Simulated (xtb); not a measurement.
# C2H8AlAsO (SMILES C[O][AlH][CH2][AsH2]): GFN0-xTB

What is the vertical singlet–triplet gap of C2H8AlAsO at GFN0-xTB? 

The calculation is run with xtb 6.7.1.

18 further runs of the same task are left out: 18 set aside as unsound or not needed.

## Step 1: The system as given

C2H8AlAsO: 13 atoms, total charge 0, spin state singlet. As SMILES, `C[O][AlH][CH2][AsH2]`. Geometry: a GFN2-xTB relaxation, a rough one for these elements and not checked as a minimum. This is one conformer, not always the lowest.

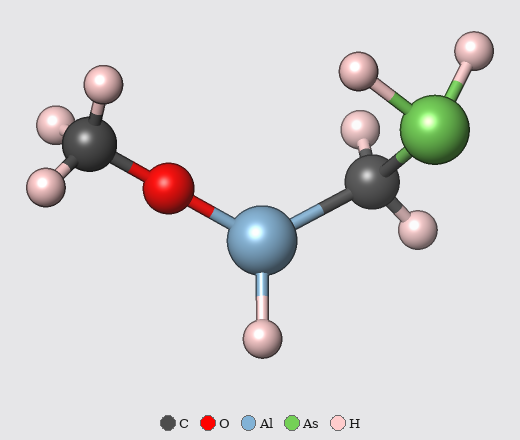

The structure, seen from a chosen angle (carbon dark grey, oxygen red, aluminium light blue, arsenic green, hydrogen pink).

## Step 2: Energy and forces at GFN0-xTB

Input file input.inp:

```
$chrg 0
$spin 0
$end
```

Input file start.xyz:

```xyz
13
start
C     -1.670540     0.324870     2.029540
O     -0.525140    -0.131440     1.367180
Al     0.837590    -0.634910     0.593160
C      1.008100    -0.810940    -1.387150
As     1.412430     0.994180    -2.136130
H     -2.060210     1.216120     1.531900
H     -1.427560     0.573530     3.064630
H     -2.439280    -0.451610     2.021790
H      2.053720    -0.839560     1.501090
H      1.848340    -1.464240    -1.660960
H      0.110340    -1.212530    -1.877610
H      0.684720     0.788780    -3.457500
H      0.167490     1.647760    -1.589940
```

Command:

```
$ xtb --input input.inp --grad --gfn 0 --parallel 1 -- start.xyz | tee xtb.out
```

Standard output (excerpt; [...] marks lines left out):

```text
* xtb version 6.7.1
[...]
          :  # basis functions                  48          :
[...]
          :  # electrons                        30          :
[...]
 Zeroth order Hamiltonian       ...        0 min,  0.000 sec ( 12.955%)
[...]
         ::                     SUMMARY                     ::
         :::::::::::::::::::::::::::::::::::::::::::::::::::::
         :: total energy             -15.716906577304 Eh    ::
         :: gradient norm              0.023881765738 Eh/a0 ::
         :: HOMO-LUMO gap              4.302752689131 eV    ::
         ::.................................................::
         :: H0 energy                -15.778808266272 Eh    ::
         :: repulsion energy           0.141009032574 Eh    ::
         :: electrostat energy        -0.063443455111 Eh    ::
         :: -> Gsolv                   0.000000000000 Eh    ::
         ::    -> Gsasa                0.000000000000 Eh    ::
         ::    -> Gshift               0.000000000000 Eh    ::
         :: dispersion energy         -0.003257757856 Eh    ::
         :: short-range corr.         -0.012406130638 Eh    ::
         :: add. restraining           0.000000000000 Eh    ::
         :: total charge               0.000000000000 e     ::
         :::::::::::::::::::::::::::::::::::::::::::::::::::::
[...]
        15        2.0000           -0.4162971             -11.3280 (HOMO)
        16                         -0.2581738              -7.0253 (LUMO)
[...]
     #   Z          covCN         q      C6AA      α(0)
     1   6 C        3.633    -0.009    23.571     7.063
     2   8 O        1.586    -0.457    21.863     6.322
     3  13 Al       2.693     0.356   138.136    22.912
     4   6 C        3.599    -0.335    31.508     8.202
     5  33 As       3.085    -0.054   238.317    28.048
     6   1 H        0.924     0.068     2.113     2.273
     7   1 H        0.924     0.069     2.100     2.266
     8   1 H        0.924     0.068     2.105     2.269
     9   1 H        0.884    -0.032     3.694     3.009
    10   1 H        0.924     0.113     1.674     2.023
    11   1 H        0.924     0.120     1.609     1.984
    12   1 H        0.969     0.041     2.432     2.437
    13   1 H        0.971     0.053     2.276     2.358
[...]
     #   Z sym  total        # sym  WBO       # sym  WBO       # sym  WBO
 ---------------------------------------------------------------------------
     1   6 C    3.946 --     2 O    0.987     7 H    0.983     8 H    0.983
                             6 H    0.983
     2   8 O    2.135 --     3 Al   1.055     1 C    0.987
     3  13 Al   2.876 --     2 O    1.055     9 H    0.870     4 C    0.813
     4   6 C    3.802 --     5 As   1.076    11 H    0.933    10 H    0.920
                             3 Al   0.813
     5  33 As   3.054 --     4 C    1.076    13 H    0.957    12 H    0.954
     6   1 H    0.997 --     1 C    0.983
     7   1 H    0.997 --     1 C    0.983
     8   1 H    0.997 --     1 C    0.983
     9   1 H    0.897 --     3 Al   0.870
    10   1 H    0.984 --     4 C    0.920
    11   1 H    0.986 --     4 C    0.933
[...]
          | TOTAL ENERGY              -15.716906577304 Eh   |
          | GRADIENT NORM               0.023881765738 Eh/α |
          | HOMO-LUMO GAP               4.302752689131 eV   |
           -------------------------------------------------
[...]
```

Standard error:

```text
normal termination of xtb
```

It took 0.025 s on 1 thread of AMD EPYC 9R45 (Zen 5), shared host.

## Step 3: The triplet

Input file geom.xyz:

```xyz
13
start
C     -1.67054000     0.32487000     2.02954000
O     -0.52514000    -0.13144000     1.36718000
Al     0.83759000    -0.63491000     0.59316000
C      1.00810000    -0.81094000    -1.38715000
As     1.41243000     0.99418000    -2.13613000
H     -2.06021000     1.21612000     1.53190000
H     -1.42756000     0.57353000     3.06463000
H     -2.43928000    -0.45161000     2.02179000
H      2.05372000    -0.83956000     1.50109000
H      1.84834000    -1.46424000    -1.66096000
H      0.11034000    -1.21253000    -1.87761000
H      0.68472000     0.78878000    -3.45750000
H      0.16749000     1.64776000    -1.58994000
```

Command:

```
$ xtb geom.xyz --gfn0 -u 2 --json --grad > geom.out 2> xtb.err
```

Standard output (excerpt; [...] marks lines left out):

```text
* xtb version 6.7.1
[...]
[WARNING] Please study the warnings concerning your input carefully
-1- prog_main_parseArguments: The use of '--gfn0' is discouraged, please use '--gfn 0' next time
########################################################################
[...]
          :  # basis functions                  48          :
[...]
          :  # electrons                        30          :
[...]
 Zeroth order Hamiltonian       ...        0 min,  0.000 sec ( 13.510%)
[...]
         ::                     SUMMARY                     ::
         :::::::::::::::::::::::::::::::::::::::::::::::::::::
         :: total energy             -15.558858890945 Eh    ::
         :: gradient norm              0.070155642798 Eh/a0 ::
         :: HOMO-LUMO gap              0.691353813403 eV    ::
         ::.................................................::
         :: H0 energy                -15.620760579914 Eh    ::
         :: repulsion energy           0.141009032574 Eh    ::
         :: electrostat energy        -0.063443455111 Eh    ::
         :: -> Gsolv                   0.000000000000 Eh    ::
         ::    -> Gsasa                0.000000000000 Eh    ::
         ::    -> Gshift               0.000000000000 Eh    ::
         :: dispersion energy         -0.003257757856 Eh    ::
         :: short-range corr.         -0.012406130638 Eh    ::
         :: add. restraining           0.000000000000 Eh    ::
         :: total charge               0.000000000000 e     ::
         :::::::::::::::::::::::::::::::::::::::::::::::::::::
[...]
        16        1.0000           -0.2581738              -7.0253 (HOMO)
        17        0.0000           -0.2327671              -6.3339 (LUMO)
[...]
          | TOTAL ENERGY              -15.558858890945 Eh   |
          | GRADIENT NORM               0.070155642798 Eh/α |
          | HOMO-LUMO GAP               0.691353813403 eV   |
           -------------------------------------------------
[...]
```

Standard error:

```text
normal termination of xtb
```

Wall time 0.025 s (1 thread of AMD EPYC 9R45 (Zen 5), shared host).

## Step 4: What came out

At GFN0-xTB:

| quantity | value |
| --- | --- |
| singlet: total energy | -15.71691 Eh |
| singlet: dipole moment | 1.07 D |
| singlet: HOMO energy | -11.33 eV |
| singlet: LUMO energy | -7.03 eV |
| singlet: HOMO–LUMO gap | 4.30 eV |
| singlet: dispersion energy | -8.55 kJ/mol |
| singlet: largest force on an atom | 0.750 eV/Å |
| singlet: mean polarisability (D4 model) | 91.2 bohr³ |
| triplet: total energy | -15.55886 Eh |
| triplet: dipole moment | 8.17 D |
| triplet: HOMO energy (partly filled) | -7.03 eV |
| triplet: LUMO energy | -6.33 eV |
| triplet: dispersion energy | -8.55 kJ/mol |
| triplet: largest force on an atom | 2.208 eV/Å |
| triplet: mean polarisability (D4 model) | 91.2 bohr³ |
| vertical energy of the triplet above the singlet | 4.301 eV |

In words: The method runs without spin polarisation, so open shells lack the exchange term that lowers high spin: such gaps come out too high and can have the wrong sign. The largest force (singlet) is 0.75 eV/Å: the shape isn't a stationary point for this species at this level. At this shape the triplet lies 4.30 eV (99 kcal/mol) above the singlet.
